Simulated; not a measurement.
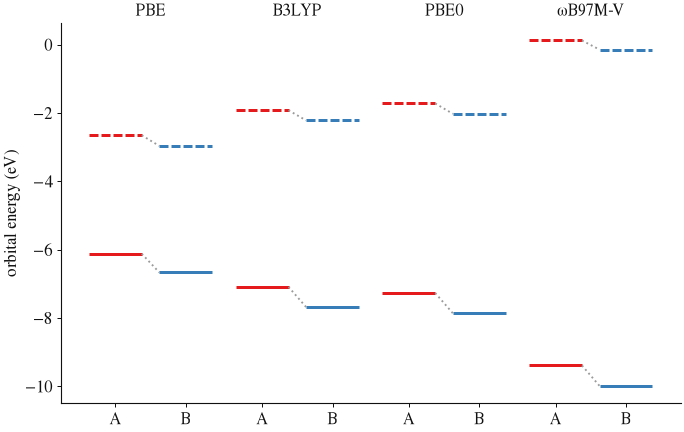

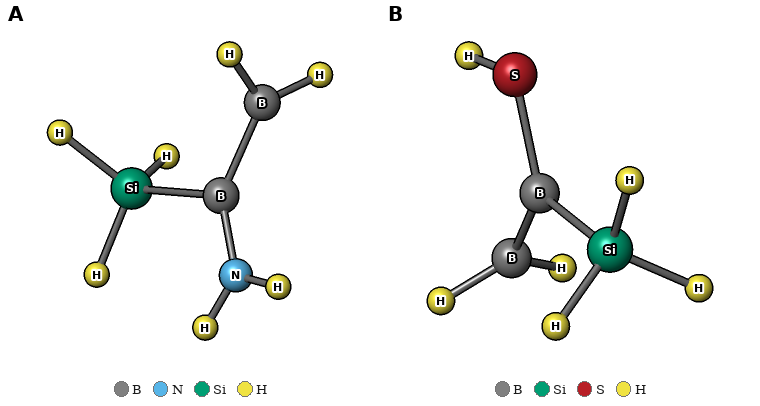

One change: A, B₂SiNH₇ (SMILES BB(N)[SiH3]), becomes B, B₂SiH₆S (SMILES BB([SiH3])S). NH₂ on B is replaced by SH. HOMO (solid) and LUMO (dashed) computed in def2-TZVPP at PBE0-D4/def2-TZVP geometries, both minima by their frequencies, gas phase. Empty levels above zero depend strongly on the basis.

### What does the change do to HOMO and LUMO?

PBE: the HOMO falls by 0.55 eV, the LUMO falls by 0.31 eV, and the separation goes from 3.47 to 3.70 eV. B3LYP: the HOMO falls by 0.59 eV, the LUMO falls by 0.30 eV, and the separation goes from 5.17 to 5.46 eV. PBE0: the HOMO falls by 0.59 eV, the LUMO falls by 0.30 eV, and the separation goes from 5.55 to 5.84 eV. ωB97M-V: the HOMO falls by 0.60 eV, the LUMO falls by 0.27 eV, and the separation goes from 9.51 to 9.84 eV.

### Do the functionals agree on the effect?

They agree on the direction for both levels; the HOMO shift lies between −0.60 and −0.55 eV and the LUMO shift between −0.31 and −0.27 eV, while the separations themselves differ by up to 6.1 eV between functionals.
